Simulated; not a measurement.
Geometry relaxation of Mo

- system: Mo (1 atom in the cell)
- method: DFT, PBE, PAW with the program's default frozen-core files, scalar-relativistic, no spin polarisation

The structure was built on a prototype by a generator; it need not be a known phase. It belongs to a series of runs on one base structure; here: bulk cell relaxed. Figures and captions count atoms from 1; the log counts them from 0 in places.

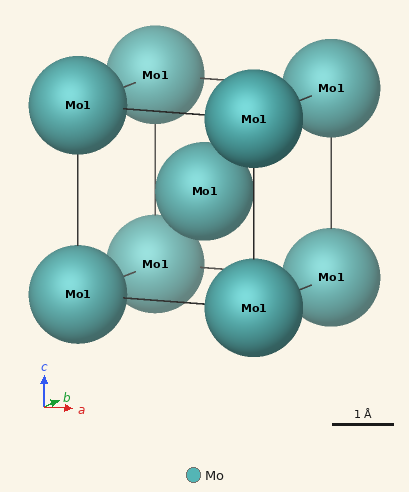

Fig. 1: The structure as given in the input (spheres-only view of the cell 2 times as large as that of the calculation, set on its symmetry axes, seen slightly off an axis; atoms are numbered from 1 in the order of the input).

## The input
```yaml
crystal:
  lattice:
    - [-1.5813925127, 1.5813925127, 1.5813925127]
    - [1.5813925127, -1.5813925127, 1.5813925127]
    - [1.5813925127, 1.5813925127, -1.5813925127]
  atoms:
    - { symbol: Mo, position: [0.0, 0.0, 0.0] }
kpoints:
  mp_grid: { grid: [19, 19, 19] }
scf:
  occupations: { method: fermi_dirac, width: 0.1 }
hamiltonian:
  xc: pbe
  pseudopotentials: { kind: paw }
output:
  forces: true
  stress: true
  write_density: true
  write_potential: true
  elf: true
  volumetric_format: npy
relax:
  f_tol: 0.005
  max_steps: 40
  cell: {}
```

Launched with:
```bash
dft run input.yaml --threads 2 --pin off --max-ram 4096MiB --backend cpu --events-out ev --progress --plain --runs-dir out
```

## Log
```
Engine: dft, x86_64-unknown-linux-gnu
Pseudopotentials: kind: paw
Pseudopotential: Mo, paw, valence charge 14, recommended cutoff 420 eV (normal), Mo.paw
Functional definition: PBE
  parameter kappa = 0.804
  parameter beta = 0.06672455060314922
  exchange = pbe_x(kappa = kappa, mu = beta*pi^2/3)
  correlation = pbe_c(beta = beta)
Crystal: 1 atoms, lattice volume = 15.819 Å³
Basis set: ecut = 420 eV, 321 PW (Γ), exchange–correlation on 40×40×40 points (8 copies of the dense FFT grid, shifted against one another)
Bands: 11, of which v1, the nominal top of the filled ones, is band 7 counted from 1 (6 counted from 0)
Symmetry: 48 space group operations
Space group: Im-3m (ITA 229), of the structure as read, at distance tolerance 2.5e-5 Å
k-points: 220 of 6859
Non-local potential: Mo, projectors of the file, l = 0: 3, l = 1: 2, l = 2: 2, l = 3: 1
PAW form: soft (Blöchl's): semilocal exchange-correlation on the pseudo side does not see the compensation charge
PAW one-centre angular grid: Mo, 590 points (default); XC on 64 Gauss nodes
Initial density: superposition of atomic densities (neutral atoms: chi_scale 0, normalization atom), corrected by the library's trained network
Initial wavefunctions: pseudopotential atomic-orbital guess
Functional: x = pbe(κ = 0.804, μ = 0.2195149727645171), c = pbe(β = 0.06672455060314922)
SCF iter   1: F=—  HF=-4956.032314 eV  |F-HF|=—  |Δ(HF+E_count)|=         —  Δρ=2.49e-3  dr2=5.23e-4  ethr=1.77e-3  ⟨swp⟩=5.0  Hψ=14089  notcnv=0
preconditioner: auto → none  [metal: Δε(μ)=0.014 eV  Ē_g=8.228 eV  σ=0.100 eV  W_gap=0.04  n_scr=0 (ndim 8)  ℏωp=22.9 eV  f_vac=0.000  D(μ)=0.63/eV (n_scr^D=0)]
SCF iter   2: F=—  HF=-4956.032287 eV  |F-HF|=—  |Δ(HF+E_count)|=   2.63e-5  Δρ=1.23e-3  dr2=9.20e-5  ethr=3.74e-6  ⟨swp⟩=2.7  Hψ=5587  notcnv=0
SCF iter   3: F=—  HF=-4956.032304 eV  |F-HF|=—  |Δ(HF+E_count)|=   1.67e-5  Δρ=2.84e-4  dr2=9.13e-6  ethr=6.57e-7  ⟨swp⟩=2.0  Hψ=3973  notcnv=0
SCF iter   4: F=—  HF=-4956.032303 eV  |F-HF|=—  |Δ(HF+E_count)|=   7.02e-7  Δρ=5.71e-5  dr2=1.80e-7  ethr=6.52e-8  ⟨swp⟩=2.1  Hψ=3026  notcnv=0
iter 5 did not close the SCF: its close was put off for the readings that it lacked (scf_convergence_deferred on its scf_iter line)
SCF iter   5: F=-4956.032303 eV  HF=-4956.032303 eV  |F-HF|=2.56e-8  |Δ(HF+E_count)|=   7.08e-9  Δρ=2.40e-5  dr2=3.55e-8  ethr=1.29e-9  ⟨swp⟩=2.0  Hψ=3967  notcnv=0
SCF iter   6: F=-4956.032303 eV  HF=-4956.032303 eV  |F-HF|=2.87e-9  |Δ(HF+E_count)|=   1.27e-8  Δρ=8.79e-6  dr2=4.14e-9  ethr=2.54e-10  ⟨swp⟩=4.5  Hψ=12111  notcnv=0
SCF 1 converged in 6 iterations: F = -4956.032303 eV  dr2 = 4.14e-9
  greatest PAW one-centre occupation: 0.998 electrons in one spin orbital (limit 2), on the Mo atom at site 0 (counted from 0), in its partial waves of l = 0
relax step   1: F+E_penalty+E_count = -4956.03230348 eV  Δ(F+E_penalty+E_count) = +0.000e0 eV  max|allowed force component| = 0.000e0 eV/Å  Δτ_max = 0.0000 Å  P = -0.479 GPa  Ω = 15.819 Å³  (6 SCF iters, dr2 threshold 1.00e-7 eV, accepted)
Crystal: 1 atoms, lattice volume = 15.730 Å³
Initial density: handed on by an earlier stage of this run
Initial wavefunctions: those handed on with the density
iter 1 solved again at ethr=5.23e-8 eV; its pass at ethr=3.10e-3 eV (dr2=7.33e-6 eV) is discarded
SCF iter   1: F=—  HF=-4956.032191 eV  |F-HF|=—  |Δ(HF+E_count)|=         —  Δρ=3.17e-4  dr2=5.66e-6  ethr=5.23e-8  ⟨swp⟩=2.2  Hψ=16833  notcnv=0
preconditioner: auto → none  [metal: Δε(μ)=0.004 eV  Ē_g=8.271 eV  σ=0.100 eV  W_gap=0.01  n_scr=0 (ndim 8)  ℏωp=22.9 eV  f_vac=0.000  D(μ)=0.63/eV (n_scr^D=0)]
SCF iter   2: F=—  HF=-4956.032193 eV  |F-HF|=—  |Δ(HF+E_count)|=   2.30e-6  Δρ=1.63e-4  dr2=1.35e-6  ethr=4.04e-8  ⟨swp⟩=1.0  Hψ=2420  notcnv=0
SCF iter   3: F=-4956.032194 eV  HF=-4956.032194 eV  |F-HF|=6.36e-8  |Δ(HF+E_count)|=   9.62e-7  Δρ=2.27e-5  dr2=7.69e-8  ethr=7.14e-10  ⟨swp⟩=5.4  Hψ=13608  notcnv=0
SCF 2 converged in 3 iterations: F = -4956.032194 eV  dr2 = 7.69e-8
relax step   2: F+E_penalty+E_count = -4956.03219372 eV  Δ(F+E_penalty+E_count) = +1.098e-4 eV  max|allowed force component| = 0.000e0 eV/Å  Δτ_max = 0.0000 Å  P = +0.980 GPa  Ω = 15.730 Å³  energy of the carried Pulay correction = +2.599e-5 eV  (3 SCF iters, dr2 threshold 1.00e-7 eV, rejected (line search))
Crystal: 1 atoms, lattice volume = 15.790 Å³
iter 1 solved again at ethr=2.35e-8 eV; its pass at ethr=3.10e-3 eV (dr2=3.29e-6 eV) is discarded
SCF iter   1: F=—  HF=-4956.032355 eV  |F-HF|=—  |Δ(HF+E_count)|=         —  Δρ=2.12e-4  dr2=2.39e-6  ethr=2.35e-8  ⟨swp⟩=2.2  Hψ=16828  notcnv=0
preconditioner: auto → none  [metal: Δε(μ)=0.005 eV  Ē_g=8.239 eV  σ=0.100 eV  W_gap=0.01  n_scr=0 (ndim 8)  ℏωp=22.9 eV  f_vac=0.000  D(μ)=0.63/eV (n_scr^D=0)]
SCF iter   2: F=—  HF=-4956.032356 eV  |F-HF|=—  |Δ(HF+E_count)|=   1.20e-6  Δρ=1.07e-4  dr2=5.87e-7  ethr=1.70e-8  ⟨swp⟩=1.0  Hψ=2420  notcnv=0
SCF iter   3: F=—  HF=-4956.032356 eV  |F-HF|=—  |Δ(HF+E_count)|=   2.02e-8  Δρ=4.64e-6  dr2=1.30e-9  ethr=4.19e-9  ⟨swp⟩=1.3  Hψ=2790  notcnv=0
SCF iter   4: F=—  HF=-4956.032356 eV  |F-HF|=—  |Δ(HF+E_count)|=  1.09e-10  Δρ=2.35e-6  dr2=8.32e-10  ethr=9.28e-12  ⟨swp⟩=2.0  Hψ=4016  notcnv=0
SCF iter   5: F=-4956.032356 eV  HF=-4956.032356 eV  |F-HF|=3.64e-12  |Δ(HF+E_count)|=  3.27e-10  Δρ=3.00e-7  dr2=9.09e-12  ethr=1.00e-12  ⟨swp⟩=3.8  Hψ=10966  notcnv=0
SCF 3 converged in 5 iterations: F = -4956.032356 eV  dr2 = 9.09e-12
relax step   3: F+E_penalty+E_count = -4956.03235597 eV  Δ(F+E_penalty+E_count) = -5.249e-5 eV  max|allowed force component| = 0.000e0 eV/Å  Δτ_max = 0.0000 Å  P = -0.003 GPa  Ω = 15.790 Å³  energy of the carried Pulay correction = +8.548e-6 eV  (5 SCF iters, accepted)
Initial wavefunctions: pseudopotential atomic-orbital guess (no wavefunctions were taken with the density)
iter 1 solved again at ethr=2.27e-8 eV; its pass at ethr=3.10e-3 eV (dr2=3.18e-6 eV) is discarded
SCF iter   1: F=—  HF=-4956.032350 eV  |F-HF|=—  |Δ(HF+E_count)|=         —  Δρ=3.06e-6  dr2=1.88e-10  ethr=2.27e-8  ⟨swp⟩=3.2  Hψ=21337  notcnv=0
eigensolver tolerance schedule: the retry pair's looser diagonalisation over-reported the residual by 16969.65 of it (diagonalisation noise at 0.14 of the residual, at the tolerance the schedule requests for it); recorded, not acted on — ethr = c·dr2/N_el stays at c = 1.0e-1
SCF iter   2: F=—  HF=-4956.032350 eV  |F-HF|=—  |Δ(HF+E_count)|=   1.08e-8  Δρ=1.66e-6  dr2=5.77e-11  ethr=1.34e-12  ⟨swp⟩=2.8  Hψ=4423  notcnv=0
SCF iter   3: F=-4956.032350 eV  HF=-4956.032350 eV  |F-HF|=5.46e-12  |Δ(HF+E_count)|=  3.82e-11  Δρ=3.34e-7  dr2=9.24e-12  ethr=1.00e-12  ⟨swp⟩=3.2  Hψ=10643  notcnv=0
SCF 4 converged in 3 iterations: F = -4956.032350 eV  dr2 = 9.24e-12
relax step   4: F+E_penalty+E_count = -4956.03234953 eV  Δ(F+E_penalty+E_count) = +6.445e-6 eV  max|allowed force component| = 0.000e0 eV/Å  Δτ_max = 0.0000 Å  P = -0.003 GPa  Ω = 15.790 Å³  stress off target by 3.31e-3 GPa  SCF on the basis re-selected at this cell (its energy is not comparable with the rows above)  (3 SCF iters)
```

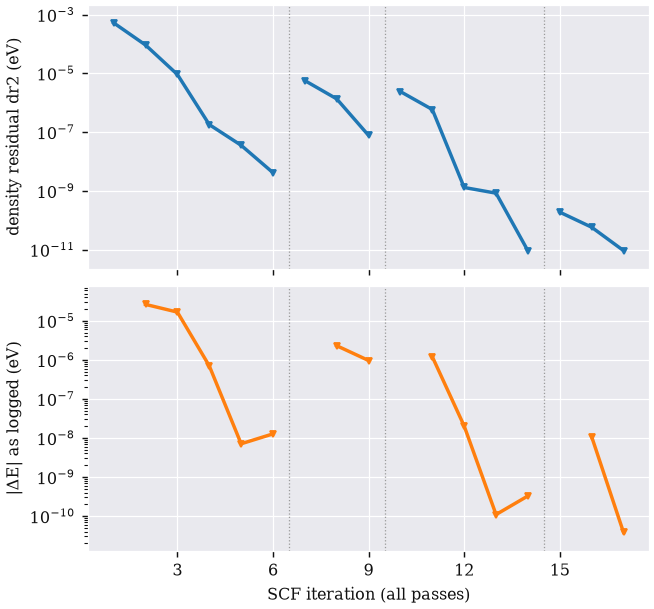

Fig. 2: Convergence of the self-consistent field: density residual dr2 and size of the energy change against the SCF iteration. The dotted lines part the SCF passes of the relaxation: geometry steps, rejected trials and re-solves on a re-selected basis. The passes take 6, 3, 5 and 3 iterations.

```
basis re-selected at this cell: Δ(F+E_penalty+E_count) = +6.445e-6 eV, ΔP = +0.000 GPa vs the last step (what re-selecting the basis moved, of the pressure what is left beyond the Pulay correction that the steps carried, after the strain that the cell walked since its last selection, with what the two solves' SCF thresholds leave and, on support functions, any second-order correction that the steps lacked; it is no measure of the basis error at this ecutwfc). This SCF's stress stands 3.31e-3 GPa from its target on what of the cell is left free (relax.cell.stress_tol is 5.00e-2 GPa) and its largest allowed force component is 0.00e0 eV/Å (relax.f_tol is 5.00e-3 eV/Å): within both
SCF converged after 3 iterations
Free energy (F): -4956.032350 eV
Harris-Foulkes:  -4956.032350 eV  (|F-HF|=5.46e-12)
Internal energy: -4956.011192 eV  (E = F + TS)
E sigma→0 (E₀):  -4956.021771 eV
Entropy (-TS):   -0.021158 eV (-21.158 meV/atom)
Fermi energy:    20.856408 eV
--- Per-component energies (eV) ---
  E_band       = -58.127037
  E_kinetic    = 440.622553
  E_local      = -791.088226  (includes V_loc(G=0)·N_el)
  E_nonlocal   = 142.555839
  E_hartree    = 261.310787
  E_xc         = -183.487965
  E_vxc        = -229.007604  (∫ρ·V_xc dr)
  E_paw        = -3201.178927  (= ΣΔE_a)
  E_vpaw       = -143.831301  (= ΣTr[D̂ρ^β])
  E_aug_tail   = 0.000042  (compensation charges beyond the density's cutoff)
  E_ewald      = -1624.745295
  E_smearing   = -0.021158  (= −TS)
  E_closure    = 0.000000  (closes the sum)
  Σ components = -4956.032350   (vs F -4956.032350, Δ=0.00e0)
--- Forces (eV/Å), atoms counted from 1 ---
  atom   1  Mo    -0.00000000     0.00000000     0.00000000
  max |Σ_I F_I| component: 7.19e-32 eV/Å
--- Stress (GPa, compression-positive) ---
       -0.003306      -0.000000       0.000000
        0.000000      -0.003306       0.000000
       -0.000000       0.000000      -0.003306
  P = ⅓ Tr σ = -0.0033 GPa (-0.033 kbar)
--- Band table (eV; the first three rows and the last of 220) ---
  k-point 0: bands = ["-40.4199", "-13.7026", "-13.7026", "-13.7026", "13.6651", "19.5155", "19.5155", "19.5155", "22.5012", "22.5012", "35.5389"]
  k-point 1: bands = ["-40.4132", "-13.7419", "-13.7147", "-13.7028", "13.7868", "19.4470", "19.5050", "19.6292", "22.3988", "22.5031", "35.6296"]
  k-point 2: bands = ["-40.3937", "-13.8548", "-13.7497", "-13.7036", "14.1365", "19.2552", "19.4591", "19.9661", "22.1648", "22.5126", "35.8527"]
  k-point 219: bands = ["-39.9897", "-14.6388", "-14.6317", "-14.6317", "15.5344", "15.5552", "24.5964", "24.5964", "24.7274", "29.6566", "30.0818"]
--- Relaxed structure (3 steps of the walk, 2 accepted, 1 SCFs on fresh bases) ---
  F+E_penalty+E_count = -4956.03234953 eV   max|allowed force component| = 0.000e0 eV/Å   (the final SCF, on the basis selected at the relaxed cell)
  cell:  # Å, volume = 15.7898 Å³
    - [-1.5804199649387336, 1.5804199649387336, 1.5804199649387336]
    - [1.5804199649387336, -1.5804199649387336, 1.5804199649387336]
    - [1.5804199649387336, 1.5804199649387336, -1.5804199649387336]
  atoms:
    - { symbol: Mo, position: [0.0, 0.0, 0.0] }
```

## File rho_z.tsv
```
# z_ang	rho[e/angstrom^3]
# format = dft-planar-average/11
# lattice	-1.580419965	1.580419965	1.580419965
# lattice	1.580419965	-1.580419965	1.580419965
# lattice	1.580419965	1.580419965	-1.580419965
# sites	1
# site	42	0.000000000	0.000000000	0.000000000
0.000000	1.596199e0
0.136868	1.560364e0
0.273737	1.451673e0
0.410605	1.273629e0
0.547474	1.047344e0
0.684342	8.118132e-1
0.821210	6.074622e-1
0.958079	4.593731e-1
1.094947	3.707140e-1
1.231815	3.280531e-1
1.368684	3.158793e-1
1.505552	3.280531e-1
1.642421	3.707140e-1
1.779289	4.593731e-1
1.916157	6.074622e-1
2.053026	8.118132e-1
2.189894	1.047344e0
2.326763	1.273629e0
2.463631	1.451673e0
2.600499	1.560364e0
```

## File v_z.tsv
```
# z_ang	v_es[eV]	v_tot[eV]
# format = dft-planar-average/11
# xc	pbe
# density_cutoff_ev	1680
# datasets	Mo=:simpson_from_first_knot:soft
# lattice	-1.580419965	1.580419965	1.580419965
# lattice	1.580419965	-1.580419965	1.580419965
# lattice	1.580419965	1.580419965	-1.580419965
# sites	1
# site	42	0.000000000	0.000000000	0.000000000
0.000000	-2.624356e0	-1.813214e1
0.136868	-2.097416e0	-1.750801e1
0.273737	-5.646290e-1	-1.567924e1
0.410605	1.835321e0	-1.278696e1
0.547474	4.883613e0	-9.079309e0
0.684342	8.286188e0	-4.913717e0
0.821210	1.168138e1	-7.467855e-1
0.958079	1.467761e1	2.926440e0
1.094947	1.693830e1	5.686360e0
1.231815	1.828379e1	7.316918e0
1.368684	1.871811e1	7.839521e0
1.505552	1.828379e1	7.316918e0
1.642421	1.693830e1	5.686360e0
1.779289	1.467761e1	2.926440e0
1.916157	1.168138e1	-7.467855e-1
2.053026	8.286188e0	-4.913717e0
2.189894	4.883613e0	-9.079309e0
2.326763	1.835321e0	-1.278696e1
2.463631	-5.646290e-1	-1.567924e1
2.600499	-2.097416e0	-1.750801e1
```

## Trajectory as extended XYZ (Å, eV, eV/Å), 4 frames, from step=1 to step=4
```
1
Lattice="-1.5814 1.5814 1.5814 1.5814 -1.5814 1.5814 1.5814 1.5814 -1.5814" Properties=species:S:1:pos:R:3:forces:R:3 step=1 energy=-4956.03230 pressure_GPa=-0.48
Mo    0.0000    0.0000    0.0000    0.0000   0.0000   0.0000
1
Lattice="-1.5784 1.5784 1.5784 1.5784 -1.5784 1.5784 1.5784 1.5784 -1.5784" Properties=species:S:1:pos:R:3:forces:R:3 step=2 energy=-4956.03219 pressure_GPa=0.98 accepted=F
Mo    0.0000    0.0000    0.0000    0.0000   0.0000   0.0000
1
Lattice="-1.5804 1.5804 1.5804 1.5804 -1.5804 1.5804 1.5804 1.5804 -1.5804" Properties=species:S:1:pos:R:3:forces:R:3 step=3 energy=-4956.03236 pressure_GPa=-0.00
Mo    0.0000    0.0000    0.0000    0.0000   0.0000   0.0000
1
Lattice="-1.5804 1.5804 1.5804 1.5804 -1.5804 1.5804 1.5804 1.5804 -1.5804" Properties=species:S:1:pos:R:3:forces:R:3 step=4 energy=-4956.03235 pressure_GPa=-0.00
Mo    0.0000    0.0000    0.0000    0.0000   0.0000   0.0000
```

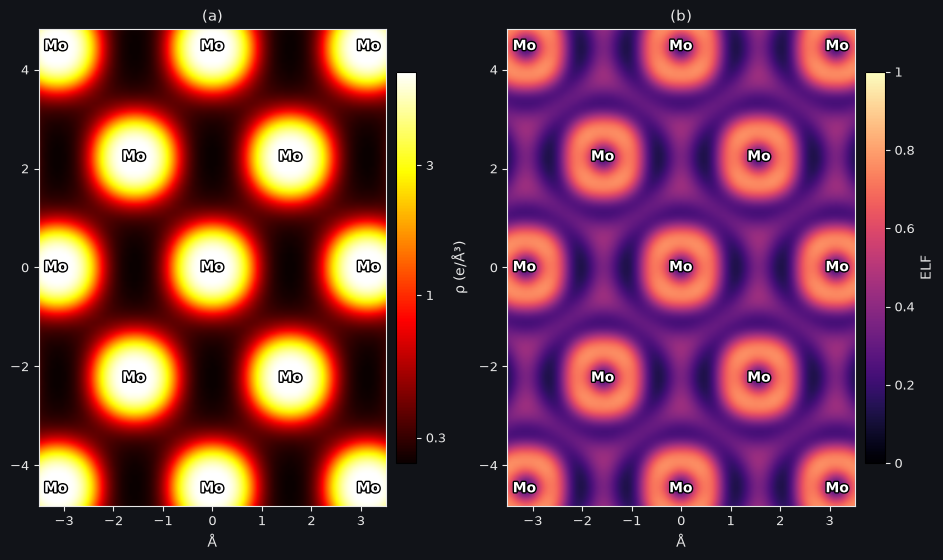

Fig. 3: (a) valence electron density; (b) electron localisation function on the (11̄0) plane of the conventional cell. Atoms in the plane: Mo. Mo–Mo (2.74 Å): the density is about 0.37 e/Å³ at the midpoint; the ELF is about 0.30 at the midpoint; no localised pair between them. Away from the nuclei the density in this plane falls to 0.24 e/Å³ at its lowest. The strong features right at Mo lie inside the PAW spheres (semicore, d or f shells) and say nothing about bonding. The fields are those of the smooth PAW valence density.

## Summary

```csv
quantity,value
outcome,converged
space group (tolerance 0.01 Å),Im-3m (229)
electrons treated,14
free energy,−4956.0323 eV
Fermi energy,20.856 eV
pressure,0.00 GPa
final volume,15.79 Å³
largest force (length of the vector) at the end,under 0.001 eV/Å
final cell,"a = 2.737 Å, b = 2.737 Å, c = 2.737 Å, α = 109.47°, β = 109.47°, γ = 109.47°"
hardware,"2 threads of Intel Xeon (Sapphire Rapids), 64 GiB of memory available, shared host"
wall time,3.1 s (CPU time 5.6 s)
peak memory,0.39 GiB
```
